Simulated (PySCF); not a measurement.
# NMR shielding calculation of C5H6F2O

C5H6F2O, computed with GIAO PBE0/Sadlej pVTZ NMR shielding, non-relativistic, gas phase (PySCF 2.14.0).

The geometry comes from this level: GFN2-xTB. It belongs to a series of runs on one base structure; here: PBE0/Sadlej pVTZ. Figures and captions count atoms from 1; the log counts them from 0 in places.

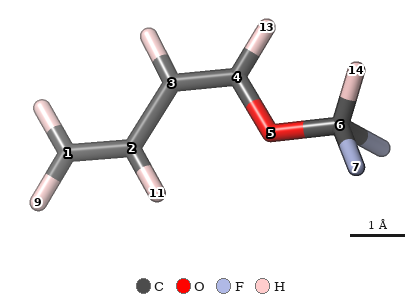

**Figure 1.** The input geometry (stick view, seen at a tilt; atoms are numbered from 1 in the order of the input).

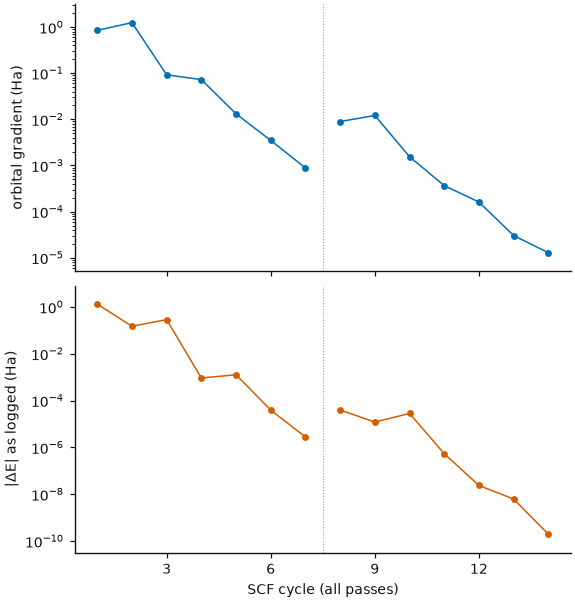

**Figure 2.** Convergence of the self-consistent field: orbital gradient and size of the energy change against the SCF cycle. The dotted line marks the change from a coarse to the final integration grid. The first 7 cycles use a coarse grid, the final grid takes over at cycle 8, and the field converges after 14 cycles in all.

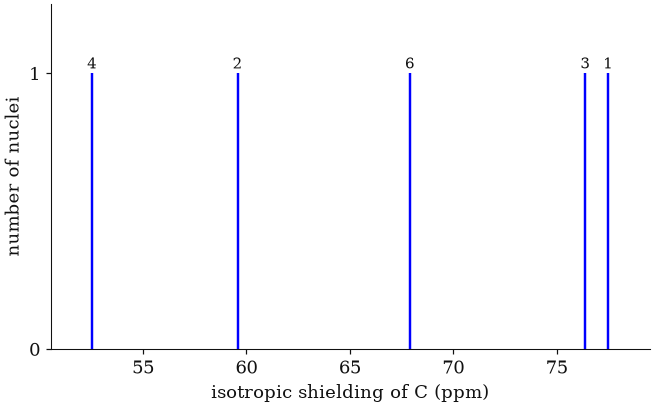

**Figure 3.** Isotropic shieldings of the carbon nuclei in this fixed geometry, labelled by atom number; shielding grows to the right, so chemical shift grows to the left. The least shielded is C4 (52.5 ppm), the most shielded C1 (77.5 ppm).

The input and output of the run follow.

The input:
```
{"job": {"kind": "nmr", "xc": "PBE0", "basis": "Sadlej pVTZ", "pop": false}, "charge": 0, "multiplicity": 1}
C     -2.954767    -0.127233     0.135002
C     -1.632891    -0.254504     0.179282
C     -0.721888     0.814441    -0.158655
C      0.605256     0.707462    -0.129357
O      1.234056    -0.461373     0.262593
C      2.553897    -0.553452     0.029601
F      3.095671    -1.394393     0.921357
F      2.805754    -1.097163    -1.191569
H     -3.612294    -0.939990     0.388957
H     -3.423212     0.798580    -0.157310
H     -1.173011    -1.186259     0.474617
H     -1.146717     1.762280    -0.452875
H      1.268542     1.521372    -0.395247
H      3.100927     0.409759     0.071437
```

The first line tells a small driver script what to run in PySCF; the rest is the geometry in Å.

Launch command:
```bash
OMP_NUM_THREADS=1 python <driver script> task.json out
```

The program's output:
```
coarse grid: 12408 points
cycle   1  E = -468.4794238640  dE =  1.325e+00  |g| = 8.493e-01  |ddm| = 5.110e+01
cycle   2  E = -468.3307333052  dE =  1.487e-01  |g| = 1.252e+00  |ddm| = 8.373e+00
cycle   3  E = -468.6172618042  dE = -2.865e-01  |g| = 9.248e-02  |ddm| = 4.285e+00
cycle   4  E = -468.6181828854  dE = -9.211e-04  |g| = 7.283e-02  |ddm| = 5.408e-01
cycle   5  E = -468.6194474282  dE = -1.265e-03  |g| = 1.318e-02  |ddm| = 3.018e-01
cycle   6  E = -468.6194866826  dE = -3.925e-05  |g| = 3.504e-03  |ddm| = 1.663e-01
cycle   7  E = -468.6194894682  dE = -2.786e-06  |g| = 8.862e-04  |ddm| = 2.578e-02
final grid: 122688 points
cycle   8  E = -468.6348677620  dE = -3.961e-05  |g| = 8.960e-03  |ddm| = 1.024e+00
cycle   9  E = -468.6348556910  dE =  1.207e-05  |g| = 1.215e-02  |ddm| = 1.871e-01
cycle  10  E = -468.6348838473  dE = -2.816e-05  |g| = 1.553e-03  |ddm| = 7.743e-02
cycle  11  E = -468.6348843872  dE = -5.399e-07  |g| = 3.666e-04  |ddm| = 1.012e-02
cycle  12  E = -468.6348844109  dE = -2.364e-08  |g| = 1.615e-04  |ddm| = 2.715e-03
cycle  13  E = -468.6348844171  dE = -6.233e-09  |g| = 3.035e-05  |ddm| = 1.688e-03
cycle  14  E = -468.6348844173  dE = -1.971e-10  |g| = 1.286e-05  |ddm| = 2.858e-04
converged SCF energy = -468.6348844173

GIAO shielding tensors (ppm)
atom      isotropic    diamagn.    paramagn.     s11        s22        s33       span
  0 C       77.489     136.032     -58.543    -20.909     79.031    174.346    195.255
  1 C       59.570     244.868    -185.298    -52.818     57.086    174.442    227.259
  2 C       76.385     224.458    -148.073    -17.194     97.946    148.402    165.597
  3 C       52.535     199.767    -147.232    -24.358     76.401    105.563    129.921
  4 O      173.687     325.104    -151.417    131.512    144.711    244.837    113.325
  5 C       67.906     296.642    -228.736     49.573     70.959     83.186     33.612
  6 F      278.712     454.784    -176.072    188.777    301.220    346.138    157.361
  7 F      265.781     452.056    -186.275    179.990    262.360    354.993    175.003
  8 H       26.515      17.673       8.843     23.864     26.036     29.645      5.781
  9 H       26.548      44.379     -17.832     23.374     26.798     29.472      6.098
 10 H       24.311      50.849     -26.538     20.777     22.762     29.393      8.616
 11 H       25.820      41.181     -15.361     24.225     24.449     28.787      4.562
 12 H       25.512      23.067       2.445     22.746     24.740     29.049      6.303
 13 H       25.107      29.367      -4.260     23.172     23.843     28.306      5.134
```

Summary:

```json
{"quantity": "outcome", "value": "converged"}
{"quantity": "total energy", "value": "−468.634884 hartree"}
{"quantity": "HOMO", "value": "−6.75 eV"}
{"quantity": "LUMO", "value": "−1.05 eV"}
{"quantity": "dipole moment", "value": "2.50 D"}
{"quantity": "isotropic shielding, C", "value": "52.5 to 77.5 ppm"}
{"quantity": "isotropic shielding, O", "value": "173.7 ppm"}
{"quantity": "isotropic shielding, F", "value": "265.8 to 278.7 ppm"}
{"quantity": "isotropic shielding, H", "value": "24.3 to 26.5 ppm"}
{"quantity": "hardware", "value": "1 CPU thread, shared host"}
{"quantity": "wall time", "value": "44 s"}
{"quantity": "peak memory", "value": "0.87 GiB"}
```

Notes:

Settings chosen away from the usual ones: PBE0/Sadlej pVTZ.

Hardware used: one thread of Intel Xeon Platinum 8488C. The machine was shared with other jobs.
